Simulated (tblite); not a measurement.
## Geometry relaxation of C$_{3}$H$_{14}$N$_{4}$Si

System: C$_{3}$H$_{14}$N$_{4}$Si.
Method: GFN2-xTB geometry optimisation, gas phase (tblite 0.8.0).

It belongs to a series of runs on one base structure; here: H on C replaced by CH2NH2.

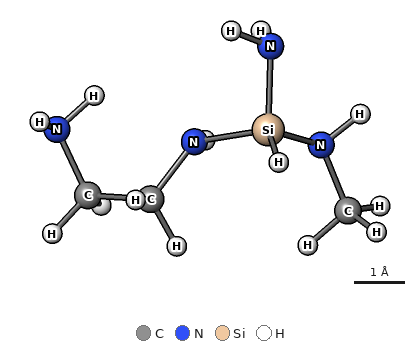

*The starting structure (ball-and-stick view, seen at a tilt).*

Bond lengths as drawn: C–C 1.54 Å, C–H 1.08 to 1.10 Å, C–N 1.46 to 1.47 Å, H–N 1.01 to 1.02 Å, H–Si 1.47 Å and N–Si 1.66 to 1.68 Å.

## Summary

| quantity | value |
| --- | --- |
| outcome | converged |
| total energy | −735.1752 eV |
| hardware | 1 CPU thread, shared host |
| wall time | 1.5 s |
| peak memory | 0.18 GiB |

## The input
```
{"job": {"kind": "relax", "xc": "GFN2-xTB", "basis": "xTB"}, "charge": 0, "multiplicity": 1}
C      2.934000    -0.501400    -0.295800
N      2.102700     0.669100    -0.005600
Si     0.808800     0.686600     1.041800
N      0.529300     2.338200     1.122700
N     -0.455700     0.228100     0.045800
C     -1.121800    -1.081400     0.076100
C     -2.207300    -1.177800    -1.011300
N     -3.077100     0.001500    -1.003400
H      2.333600    -1.314400    -0.722800
H      3.684300    -0.231900    -1.028600
H      3.436100    -0.873800     0.596200
H      2.715800     1.410600     0.322600
H      0.925200    -0.006800     2.329600
H     -0.386600     2.458300     1.536700
H      0.435200     2.669600     0.178000
H     -0.091300     0.365300    -0.890400
H     -1.583200    -1.223200     1.064400
H     -0.394400    -1.897000    -0.072300
H     -1.736500    -1.254000    -1.987600
H     -2.800800    -2.084200    -0.852000
H     -3.596300     0.024600    -0.120200
H     -2.464300     0.813500    -0.942600
```

The first line tells a small driver script what to run in tblite; the rest is the geometry in Å.

Launched with:
```bash
OMP_NUM_THREADS=1 python <driver script> task.json out
```

## What the program printed
```
step      E/eV     max force
  0    -734.22637    3.365
  1    -734.46842    0.929
  2    -734.52334    0.637
  3    -734.62380    0.567
  4    -734.68327    0.638
  5    -734.76071    0.835
  6    -734.82033    0.794
  7    -734.86668    0.528
  8    -734.89143    0.371
  9    -734.91004    0.459
 10    -734.93114    0.388
 11    -734.94776    0.271
 12    -734.96005    0.253
 13    -734.97119    0.216
 14    -734.98150    0.225
 15    -734.99036    0.214
 16    -734.99753    0.164
 17    -735.00332    0.149
 18    -735.00836    0.130
 19    -735.01308    0.151
 20    -735.01807    0.154
 21    -735.02343    0.148
 22    -735.02870    0.171
 23    -735.03358    0.163
 24    -735.03819    0.163
 25    -735.04262    0.159
 26    -735.04693    0.149
 27    -735.05083    0.127
 28    -735.05413    0.148
 29    -735.05689    0.111
 30    -735.05962    0.132
 31    -735.06238    0.130
 32    -735.06484    0.102
 33    -735.06671    0.088
 34    -735.06800    0.082
 35    -735.06891    0.065
 36    -735.06967    0.071
 37    -735.07024    0.047
 38    -735.07066    0.053
 39    -735.07104    0.061
 40    -735.07155    0.068
 41    -735.07215    0.063
 42    -735.07271    0.050
 43    -735.07311    0.043
 44    -735.07343    0.045
 45    -735.07381    0.051
 46    -735.07424    0.053
 47    -735.07468    0.048
 48    -735.07511    0.045
 49    -735.07557    0.051
 50    -735.07606    0.058
 51    -735.07652    0.053
 52    -735.07693    0.061
 53    -735.07738    0.066
 54    -735.07798    0.065
 55    -735.07870    0.070
 56    -735.07934    0.057
 57    -735.07977    0.056
 58    -735.08008    0.048
 59    -735.08038    0.042
 60    -735.08069    0.034
 61    -735.08095    0.042
 62    -735.08119    0.036
 63    -735.08143    0.048
 64    -735.08172    0.045
 65    -735.08199    0.057
 66    -735.08229    0.039
 67    -735.08269    0.045
 68    -735.08313    0.053
 69    -735.08355    0.041
 70    -735.08391    0.041
 71    -735.08424    0.042
 72    -735.08464    0.047
 73    -735.08516    0.055
 74    -735.08577    0.088
 75    -735.08644    0.057
 76    -735.08714    0.072
 77    -735.08790    0.052
 78    -735.08858    0.053
 79    -735.08923    0.054
 80    -735.08979    0.067
 81    -735.09032    0.083
 82    -735.09082    0.048
 83    -735.09159    0.077
 84    -735.09217    0.079
 85    -735.09282    0.071
 86    -735.09370    0.063
 87    -735.09452    0.051
 88    -735.09506    0.073
 89    -735.09570    0.092
 90    -735.09628    0.071
 91    -735.09736    0.064
 92    -735.09793    0.071
 93    -735.09911    0.064
 94    -735.10034    0.068
 95    -735.10160    0.079
 96    -735.10341    0.125
 97    -735.10532    0.105
 98    -735.10774    0.124
 99    -735.10917    0.101
100    -735.11135    0.132
101    -735.11526    0.202
102    -735.11791    0.224
103    -735.12247    0.285
104    -735.12536    0.120
105    -735.12748    0.094
106    -735.12914    0.094
107    -735.13303    0.110
108    -735.13656    0.144
109    -735.14095    0.134
110    -735.14487    0.125
111    -735.14819    0.122
112    -735.15150    0.125
113    -735.15481    0.160
114    -735.15741    0.139
115    -735.15908    0.058
116    -735.15936    0.213
117    -735.16024    0.069
118    -735.16078    0.043
119    -735.16152    0.089
120    -735.16208    0.104
121    -735.16267    0.071
122    -735.16321    0.045
123    -735.16377    0.049
124    -735.16431    0.060
125    -735.16500    0.083
126    -735.16571    0.089
127    -735.16640    0.067
128    -735.16714    0.064
129    -735.16791    0.068
130    -735.16862    0.085
131    -735.16923    0.085
132    -735.16976    0.053
133    -735.17011    0.033
134    -735.17032    0.038
135    -735.17050    0.033
136    -735.17071    0.035
137    -735.17096    0.040
138    -735.17120    0.028
139    -735.17135    0.021
140    -735.17145    0.022
141    -735.17155    0.023
142    -735.17167    0.021
143    -735.17177    0.020
144    -735.17186    0.020
145    -735.17197    0.025
146    -735.17215    0.037
147    -735.17243    0.040
148    -735.17276    0.040
149    -735.17304    0.035
150    -735.17323    0.024
151    -735.17340    0.027
152    -735.17356    0.026
153    -735.17373    0.026
154    -735.17389    0.026
155    -735.17406    0.028
156    -735.17425    0.026
157    -735.17443    0.029
158    -735.17456    0.023
159    -735.17465    0.024
160    -735.17473    0.020
161    -735.17479    0.018
162    -735.17484    0.018
163    -735.17489    0.018
164    -735.17495    0.016
165    -735.17501    0.020
166    -735.17506    0.016
167    -735.17509    0.014
168    -735.17512    0.011
169    -735.17514    0.013
170    -735.17517    0.012
171    -735.17519    0.010
```

## Trajectory as extended XYZ (Å, eV, eV/Å), 5 of the 172 frames kept, from step=0 to step=171
```
22
Properties=species:S:1:pos:R:3:forces:R:3 step=0 energy=-734.22637
C     2.9340   -0.5014   -0.2958   -0.4270   0.1510  -0.0510
N     2.1027    0.6691   -0.0056    2.9720  -0.2540  -0.9110
Si    0.8088    0.6866    1.0418    0.0280  -1.6530   2.3010
N     0.5293    2.3382    1.1227   -0.7060   2.0640   0.8030
N    -0.4557    0.2281    0.0458   -2.2290  -2.1260  -1.3540
C    -1.1218   -1.0814    0.0761    0.2070  -0.0140   0.0460
C    -2.2073   -1.1778   -1.0113   -0.1380   0.3510   0.4320
N    -3.0771    0.0015   -1.0034    0.0380  -0.2070   0.3490
H     2.3336   -1.3144   -0.7228   -0.0590   0.2960   0.2080
H     3.6843   -0.2319   -1.0286    0.1750   0.0670  -0.1660
H     3.4361   -0.8738    0.5962    0.0460  -0.1140   0.0720
H     2.7158    1.4106    0.3226    0.2540  -0.0170  -0.4510
H     0.9252   -0.0068    2.3296   -0.1400   0.1580  -0.0870
H    -0.3866    2.4583    1.5367    0.1290   0.5150   0.1760
H     0.4352    2.6696    0.1780    0.0960   0.5220  -0.1810
H    -0.0913    0.3653   -0.8904   -0.3480  -0.0500  -0.3740
H    -1.5832   -1.2232    1.0644    0.1630   0.1890  -0.1450
H    -0.3944   -1.8970   -0.0723   -0.1130   0.0030   0.0610
H    -1.7365   -1.2540   -1.9876    0.0510   0.1240  -0.2170
H    -2.8008   -2.0842   -0.8520   -0.0290   0.1450  -0.0220
H    -3.5963    0.0246   -0.1202    0.0330  -0.1560  -0.2840
H    -2.4643    0.8135   -0.9426   -0.0030   0.0050  -0.2050
22
Properties=species:S:1:pos:R:3:forces:R:3 step=43 energy=-735.07311
C     2.9703   -0.4645   -0.2665    0.0030   0.0030   0.0080
N     2.3136    0.7511    0.1436   -0.0160   0.0060  -0.0090
Si    0.7572    0.7561    0.8815   -0.0200   0.0170  -0.0090
N     0.5084    2.4312    1.2110    0.0130   0.0150   0.0250
N    -0.3055   -0.0015   -0.2549    0.0180  -0.0260  -0.0100
C    -1.1053   -1.1779   -0.0064   -0.0200  -0.0010  -0.0150
C    -2.2910   -1.2352   -0.9848   -0.0050  -0.0110  -0.0080
N    -3.1680   -0.0808   -0.9209    0.0130  -0.0050   0.0230
H     2.2167   -1.1706   -0.6097    0.0140   0.0050  -0.0200
H     3.6626   -0.2622   -1.0877    0.0020  -0.0140   0.0020
H     3.5281   -0.9392    0.5488    0.0250  -0.0090  -0.0030
H     2.9724    1.4434    0.4637   -0.0010  -0.0090   0.0260
H     0.5689    0.0854    2.1701    0.0170   0.0020   0.0250
H    -0.3146    2.7011    1.7208   -0.0250  -0.0060  -0.0340
H     0.6964    3.1006    0.4838   -0.0090  -0.0010  -0.0020
H    -0.0081    0.0336   -1.2206   -0.0130  -0.0050  -0.0050
H    -1.4790   -1.1197    1.0196    0.0190  -0.0090  -0.0140
H    -0.5209   -2.1084   -0.1013   -0.0180   0.0170   0.0020
H    -1.9090   -1.2976   -2.0089    0.0240   0.0130  -0.0010
H    -2.8819   -2.1337   -0.7909   -0.0170   0.0010   0.0110
H    -3.6237   -0.0498   -0.0141   -0.0010   0.0170   0.0160
H    -2.5980    0.7578   -0.9947   -0.0040   0.0000  -0.0090
22
Properties=species:S:1:pos:R:3:forces:R:3 step=86 energy=-735.09370
C     3.0672   -0.3735   -0.2344   -0.0190  -0.0030  -0.0190
N     2.3163    0.7726    0.2125    0.0050  -0.0020   0.0080
Si    0.7115    0.6797    0.8303   -0.0180   0.0300  -0.0170
N     0.3243    2.3471    1.0610   -0.0250   0.0560  -0.0150
N    -0.1878   -0.2322   -0.3190   -0.0050   0.0370  -0.0240
C    -1.1101   -1.3065   -0.0579   -0.0080   0.0210  -0.0230
C    -2.3765   -1.1623   -0.9224   -0.0020   0.0210   0.0010
N    -3.0868    0.0886   -0.7229    0.0320  -0.0040   0.0140
H     2.3824   -1.0660   -0.7192    0.0000  -0.0160   0.0070
H     3.8213   -0.0646   -0.9636    0.0100  -0.0180   0.0350
H     3.5678   -0.9099    0.5809    0.0080   0.0420  -0.0020
H     2.9080    1.4637    0.6462    0.0370  -0.0100  -0.0120
H     0.4630    0.0485    2.1284    0.0160  -0.0220   0.0290
H    -0.6311    2.6190    1.2180    0.0270  -0.0280   0.0110
H     0.7918    3.0391    0.4986   -0.0410  -0.0300   0.0030
H     0.0674   -0.1719   -1.2938   -0.0020  -0.0410   0.0310
H    -1.3835   -1.2674    0.9998    0.0190  -0.0090  -0.0270
H    -0.6485   -2.2868   -0.2543   -0.0350  -0.0120  -0.0110
H    -2.0924   -1.2081   -1.9788   -0.0160  -0.0150   0.0070
H    -3.0625   -1.9876   -0.7137    0.0160   0.0160  -0.0040
H    -3.4228    0.1436    0.2340    0.0010  -0.0110   0.0090
H    -2.4295    0.8541   -0.8483    0.0000  -0.0010  -0.0010
22
Properties=species:S:1:pos:R:3:forces:R:3 step=128 energy=-735.16714
C     3.1803   -0.2805   -0.0531   -0.0060   0.0140   0.0050
N     2.2424    0.8088    0.0757   -0.0150  -0.0240  -0.0190
Si    0.6428    0.5343    0.6493   -0.0120  -0.0050   0.0260
N    -0.0055    2.1325    0.7779   -0.0020  -0.0210   0.0090
N     0.0186   -0.6470   -0.4385    0.0040  -0.0180   0.0400
C    -1.1380   -1.4715   -0.2084   -0.0010  -0.0030  -0.0040
C    -2.4224   -0.8935   -0.8388    0.0200   0.0270   0.0220
N    -2.7846    0.4226   -0.3446    0.0400  -0.0070  -0.0050
H     2.6663   -1.1275   -0.5039    0.0430   0.0350   0.0170
H     4.0152    0.0155   -0.6926   -0.0290  -0.0190  -0.0150
H     3.5841   -0.6026    0.9136    0.0270  -0.0140  -0.0050
H     2.6942    1.6371    0.4312   -0.0290   0.0000   0.0060
H     0.4354   -0.0438    1.9834    0.0090   0.0140  -0.0130
H    -0.9468    2.2683    1.1020   -0.0210  -0.0050   0.0210
H     0.2340    2.8385    0.1043    0.0450   0.0220  -0.0400
H     0.2766   -0.6073   -1.4127    0.0010   0.0040   0.0100
H    -1.2775   -1.5552    0.8733   -0.0090   0.0100  -0.0330
H    -0.9634   -2.4796   -0.6070   -0.0250   0.0230  -0.0150
H    -2.2868   -0.8051   -1.9206   -0.0180  -0.0400  -0.0020
H    -3.2582   -1.5713   -0.6439    0.0200   0.0020  -0.0240
H    -2.9001    0.3848    0.6635   -0.0270  -0.0050   0.0230
H    -2.0170    1.0618   -0.5289   -0.0120   0.0080  -0.0040
22
Properties=species:S:1:pos:R:3:forces:R:3 step=171 energy=-735.17519
C     3.2041   -0.2606   -0.0594   -0.0020   0.0000   0.0000
N     2.2251    0.7877    0.0825   -0.0070   0.0010  -0.0070
Si    0.6388    0.5011    0.6816   -0.0090  -0.0020   0.0030
N    -0.0080    2.1026    0.7763    0.0000  -0.0020   0.0040
N     0.0274   -0.6998   -0.3922   -0.0010  -0.0030   0.0050
C    -1.1664   -1.4800   -0.2045    0.0050  -0.0020   0.0020
C    -2.4121   -0.8583   -0.8687    0.0070   0.0000   0.0030
N    -2.7766    0.4480   -0.3537   -0.0010  -0.0010  -0.0030
H     2.6958   -1.1733   -0.3595   -0.0020   0.0000  -0.0040
H     3.9336    0.0067   -0.8284    0.0020   0.0020  -0.0020
H     3.7454   -0.4624    0.8721    0.0000  -0.0020   0.0040
H     2.6510    1.6484    0.3881    0.0060   0.0070   0.0020
H     0.4379   -0.0480    2.0270    0.0070   0.0000  -0.0050
H    -0.9268    2.2639    1.1498   -0.0010  -0.0030   0.0010
H     0.2119    2.7833    0.0693    0.0030   0.0050   0.0000
H     0.3153   -0.6678   -1.3586    0.0000  -0.0090   0.0010
H    -1.3428   -1.5663    0.8708   -0.0030   0.0000  -0.0020
H    -1.0185   -2.4893   -0.6094   -0.0010   0.0020   0.0020
H    -2.2329   -0.7492   -1.9424    0.0010   0.0000   0.0010
H    -3.2638   -1.5297   -0.7293   -0.0020   0.0090  -0.0020
H    -2.9571    0.3818    0.6437   -0.0010   0.0000  -0.0020
H    -1.9916    1.0808   -0.4738   -0.0030  -0.0020  -0.0020
```

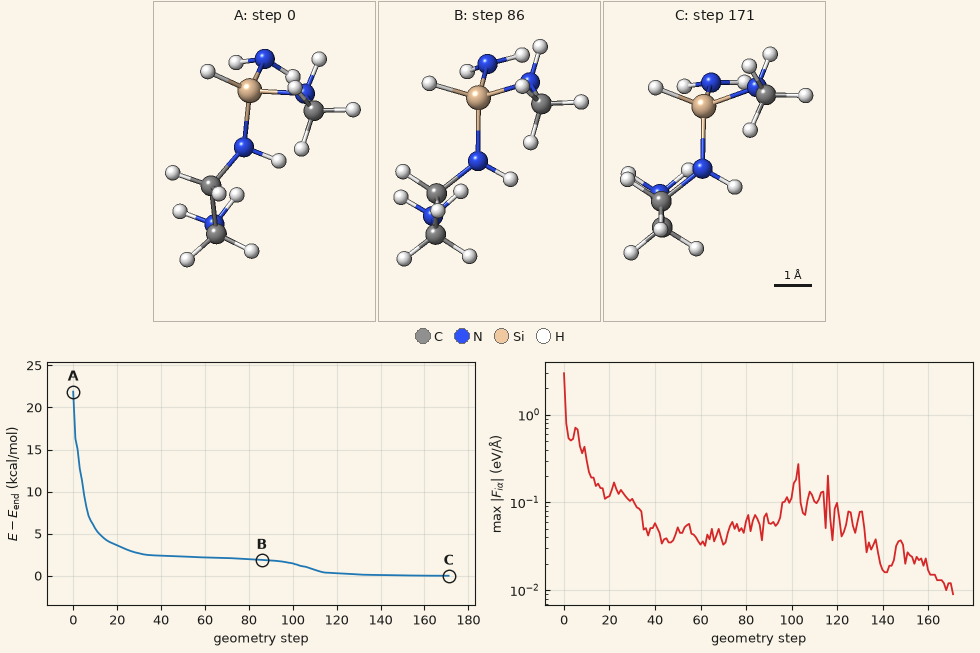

*Frames of the relaxation (ball-and-stick view, seen at a tilt) above the curves, on which the letters mark them (steps are counted from 0).*

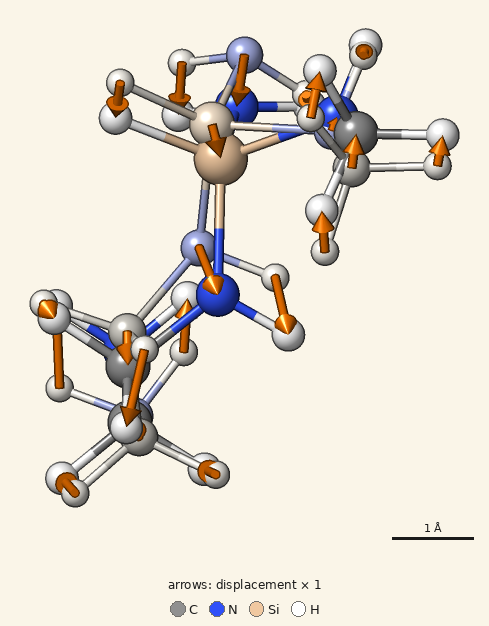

*Start (faint) and end (solid) with the displacements as orange arrows, at true length (ball-and-stick view, seen at a tilt). The two geometries are laid on each other by the best rigid fit.*

Over 171 geometry steps the energy falls by 21.9 kcal/mol. The largest force component goes from 3 to 0.009 eV/Å. The largest move after the best rigid fit is that of H16, 1.22 Å. By element the largest moves are H 1.22 Å, N 1.13 Å, C 0.47 Å, Si 0.44 Å. Distances before and after: N2–Si3 1.665 → 1.720 Å, Si3–N4 1.677 → 1.730 Å, Si3–N5 1.674 → 1.723 Å, N5–C6 1.469 → 1.438 Å. Among the angles that change: N4–Si3–N5 99.9° → 123.1°, Si3–N5–H16 103.9° → 118.3°, Si3–N4–H14 106.7° → 120.7°. (Atoms are counted from 1 in the order of the input.)

Hardware: one thread of Arm Neoverse V1. The machine was shared with other jobs.
